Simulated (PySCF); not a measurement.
**TcF2 (sextet): basis, grid and Hamiltonian**

The method stays; parts of the set-up, such as the basis or the Hamiltonian, are changed.

Program: PySCF 2.14.0. Level of theory: each script names its method and basis. These are calculated values, not measurements.

2 further runs of the same task are left out: 2 for a known fault of the program.

## Step 1: The system as given

TcF2 (sextet): 3 atoms, charge 0, spin multiplicity 6.

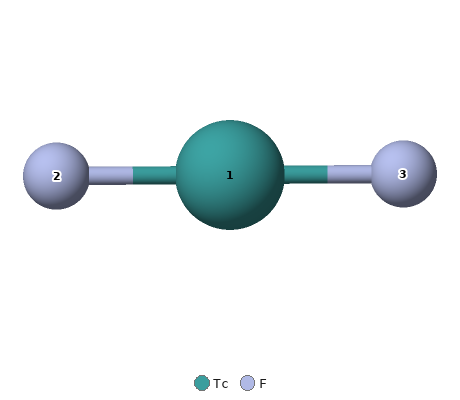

As it starts; technetium teal, fluorine light blue; atoms are numbered from 1 in the order of the file.

## Step 2: The run that the others are compared with

input.py

```python
from pyscf import gto, scf, mp

mol = gto.M(
    atom='Tc 0 0 0; F 1.904 0 0; F -1.904 0 0',
    basis='crenbl',
    ecp={'Tc': 'crenbl', 'F': 'crenbl'},
    charge=0,
    spin=5,
    verbose=4,
)
mf = scf.UHF(mol)
mf.level_shift = 0.3
mf = mf.newton()
mf.kernel()
mp.MP2(mf).kernel()
mf.dip_moment()
print('orbital energies (hartree):', [e[max(0, n-3):n+3].round(4) for e, n in zip(mf.mo_energy, mol.nelec)])
```

Run with:

```bash
$ OMP_NUM_THREADS=1 python input.py
```

Its log is not repeated here.

It gives: E(SCF) = -127.684933 Eh, 3 macro-iterations, E(MP2) − E(SCF) = -0.47187 Eh, ⟨S²⟩ = 8.763, μ = 0.00 D (of the SCF density).

No search for the lowest state was made; open d or f shells can end in a higher solution. The sextet is typed in the script; nothing here shows that it is the ground state.

## Step 3: Cartesian functions on

Edit 1 changes Cartesian functions: off → on.

input.py, as its differences from that of step 2:

```diff
@@ -8,2 +8,3 @@
     spin=5,
+    cart=True,
     verbose=4,
```

Run with:

```bash
$ OMP_NUM_THREADS=1 python input.py
```

Log:

```text
PySCF version 2.14.0

[INPUT] verbose = 4
[INPUT] num. atoms = 3
[INPUT] num. electrons = 29
[INPUT] charge = 0
[INPUT] spin (= nelec alpha-beta = 2S) = 5
[INPUT] symmetry False subgroup None
[INPUT] Mole.unit = angstrom
[INPUT] Cartesian GTO integrals (6d 10f)
[INPUT] Symbol           X                Y                Z      unit          X                Y                Z       unit  Magmom
[INPUT]  1 Tc     0.000000000000   0.000000000000   0.000000000000 AA    0.000000000000   0.000000000000   0.000000000000 Bohr   0.0
[INPUT]  2 F      1.904000000000   0.000000000000   0.000000000000 AA    3.598038541172   0.000000000000   0.000000000000 Bohr   0.0
[INPUT]  3 F     -1.904000000000   0.000000000000   0.000000000000 AA   -3.598038541172   0.000000000000   0.000000000000 Bohr   0.0

nuclear repulsion = 65.1743991390441
number of shells = 30
number of NR pGTOs = 76
number of NR cGTOs = 76
basis = crenbl
ecp = {'Tc': 'crenbl', 'F': 'crenbl'}

******** <class 'pyscf.soscf.newton_ah.SecondOrderUHF'> ********
method = SecondOrderUHF
initial guess = minao
damping factor = 0
level_shift factor = 0.3
DIIS = <class 'pyscf.scf.diis.CDIIS'>
diis_start_cycle = 1
diis_space = 8
diis_damp = 0
SCF conv_tol = 1e-09
SCF conv_tol_grad = None
SCF max_cycles = 50
direct_scf = True
direct_scf_tol = 1e-13
number electrons alpha = 17  beta = 12
******** <class 'pyscf.scf.uhf.UHF'> Newton solver flags ********
SCF tol = 1e-09
conv_tol_grad = None
max. SCF cycles = 50
direct_scf = True
direct_scf_tol = 1e-13
max_cycle_inner = 12
max_stepsize = 0.05
ah_start_tol = 1e+09
ah_level_shift = 0
ah_conv_tol = 1e-12
ah_lindep = 1e-14
ah_start_cycle = 1
ah_max_cycle = 40
ah_grad_trust_region = 2.5
kf_interval = 4
kf_trust_region = 5
canonicalization = True
Set conv_tol_grad to 3.16228e-05
[... the frontier-level lines of each cycle are left out ...]

Initial guess E= -127.452742296616  |g|= 1.07414
macro= 0  E= -127.694577924808  delta_E= -0.241836  |g|= 0.10132  3 KF 9 JK
macro= 1  E= -127.6967705048  delta_E= -0.00219258  |g|= 0.000255  3 KF 12 JK
macro= 2  E= -127.696770504879  delta_E= -7.91545e-11  |g|= 1.39646e-05  1 KF 3 JK
Canonicalize SCF orbitals
macro X = 3  E=-127.696770504879  |g|= 1.39646e-05  total 8 KF 28 JK
converged SCF energy = -127.696770504879  <S^2> = 8.7629966  2S+1 = 6.0043306

******** <class 'pyscf.mp.ump2.UMP2'> ********
nocc = (np.int64(17), np.int64(12)), nmo = (76, 76)
E(UMP2) = -128.17118425793  E_corr = -0.474413753051345
E(SCS-UMP2) = -128.139172929713  E_corr = -0.442402424834768
E_corr(same-spin) = -0.146416244800207
E_corr(oppo-spin) = -0.327997508251138
Dipole moment(X, Y, Z, Debye): -0.00000,  0.00000,  0.00000
orbital energies (hartree): [array([-0.4765, -0.4765, -0.4192,  0.0301,  0.0301,  0.0666]), array([-0.5661, -0.5609, -0.5609,  0.0051,  0.0443,  0.0443])]
```

It took 3.3 s on 1 thread of Arm Neoverse N1, shared host.

Result: E(SCF) = -127.696771 Eh (-0.3221 eV from the base), 3 macro-iterations, E(MP2) − E(SCF) = -0.47441 Eh, ⟨S²⟩ = 8.763, μ = 0.00 D (of the SCF density).

## Step 4: Def2-svp

Edit 2 changes basis set: crenbl → def2-svp. The core potential changes with it: totals don't compare.

input.py, as its differences from that of step 2:

```diff
@@ -4,4 +4,4 @@
     atom='Tc 0 0 0; F 1.904 0 0; F -1.904 0 0',
-    basis='crenbl',
-    ecp={'Tc': 'crenbl', 'F': 'crenbl'},
+    basis='def2-svp',
+    ecp={'Tc': 'def2-svp'},
     charge=0,
```

Run with:

```bash
$ OMP_NUM_THREADS=1 python input.py
```

Log:

```text
PySCF version 2.14.0

[INPUT] verbose = 4
[INPUT] num. atoms = 3
[INPUT] num. electrons = 33
[INPUT] charge = 0
[INPUT] spin (= nelec alpha-beta = 2S) = 5
[INPUT] symmetry False subgroup None
[INPUT] Mole.unit = angstrom
[INPUT] Symbol           X                Y                Z      unit          X                Y                Z       unit  Magmom
[INPUT]  1 Tc     0.000000000000   0.000000000000   0.000000000000 AA    0.000000000000   0.000000000000   0.000000000000 Bohr   0.0
[INPUT]  2 F      1.904000000000   0.000000000000   0.000000000000 AA    3.598038541172   0.000000000000   0.000000000000 Bohr   0.0
[INPUT]  3 F     -1.904000000000   0.000000000000   0.000000000000 AA   -3.598038541172   0.000000000000   0.000000000000 Bohr   0.0

nuclear repulsion = 86.2970189026576
number of shells = 23
number of NR pGTOs = 105
number of NR cGTOs = 59
basis = def2-svp
ecp = {'Tc': 'def2-svp'}

******** <class 'pyscf.soscf.newton_ah.SecondOrderUHF'> ********
method = SecondOrderUHF
initial guess = minao
damping factor = 0
level_shift factor = 0.3
DIIS = <class 'pyscf.scf.diis.CDIIS'>
diis_start_cycle = 1
diis_space = 8
diis_damp = 0
SCF conv_tol = 1e-09
SCF conv_tol_grad = None
SCF max_cycles = 50
direct_scf = True
direct_scf_tol = 1e-13
number electrons alpha = 19  beta = 14
******** <class 'pyscf.scf.uhf.UHF'> Newton solver flags ********
SCF tol = 1e-09
conv_tol_grad = None
max. SCF cycles = 50
direct_scf = True
direct_scf_tol = 1e-13
max_cycle_inner = 12
max_stepsize = 0.05
ah_start_tol = 1e+09
ah_level_shift = 0
ah_conv_tol = 1e-12
ah_lindep = 1e-14
ah_start_cycle = 1
ah_max_cycle = 40
ah_grad_trust_region = 2.5
kf_interval = 4
kf_trust_region = 5
canonicalization = True
Set conv_tol_grad to 3.16228e-05
[... the frontier-level lines of each cycle are left out ...]

Initial guess E= -278.745490171045  |g|= 0.697171
macro= 0  E= -278.906637871991  delta_E= -0.161148  |g|= 0.0710217  3 KF 9 JK
macro= 1  E= -278.90767377581  delta_E= -0.0010359  |g|= 0.0001474  3 KF 12 JK
macro= 2  E= -278.90767377581  delta_E= 2.27374e-13  |g|= 5.19343e-06  1 KF 2 JK
Canonicalize SCF orbitals
macro X = 3  E=-278.90767377581  |g|= 5.19343e-06  total 8 KF 27 JK
converged SCF energy = -278.90767377581  <S^2> = 8.7625266  2S+1 = 6.0041741

******** <class 'pyscf.mp.ump2.UMP2'> ********
nocc = (np.int64(19), np.int64(14)), nmo = (59, 59)
E(UMP2) = -279.536704247827  E_corr = -0.629030472017148
E(SCS-UMP2) = -279.489234885524  E_corr = -0.581561109714249
E_corr(same-spin) = -0.199933219276533
E_corr(oppo-spin) = -0.429097252740615
Dipole moment(X, Y, Z, Debye):  0.00000,  0.00000, -0.00000
orbital energies (hartree): [array([-0.4688, -0.4688, -0.4054,  0.0446,  0.0446,  0.0758]), array([-0.5716, -0.5609, -0.5609,  0.0098,  0.0733,  0.0733])]
```

Run time: 2.1 s. Hardware: 1 thread of Arm Neoverse N1, shared host.

Result: E(SCF) = -278.907674 Eh, 3 macro-iterations, E(MP2) − E(SCF) = -0.62903 Eh, ⟨S²⟩ = 8.763, μ = 0.00 D (of the SCF density).

## Step 5: All runs together

```tsv
run	E(SCF) (hartree)	from base (eV)	cycles	gap, α spin (eV)	SCF dipole (D)	functions	after the SCF
base	-127.684933	0	3 macro	12.22	0.00	72	MP2 correlation -12.840 eV
Cartesian functions on	-127.696771	-0.3221	3 macro	12.23	0.00	76	MP2 correlation -12.909 eV
def2-svp	-278.907674	not comparable	3 macro	12.25	0.00	59	MP2 correlation -17.117 eV
```

Wall time on 1 thread of Arm Neoverse N1, shared host, start-up included: base 2.9 s; Cartesian functions on 3.3 s; def2-svp 2.1 s.

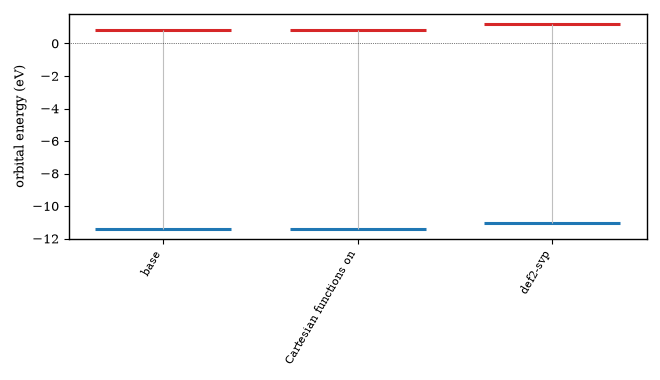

Highest filled (blue) and lowest empty (red) level of each run. Open-shell runs show the α spin alone.

**Reading.** Total energies from different bases, Hamiltonians or methods carry different errors, so properties are taken as differences within one set-up.
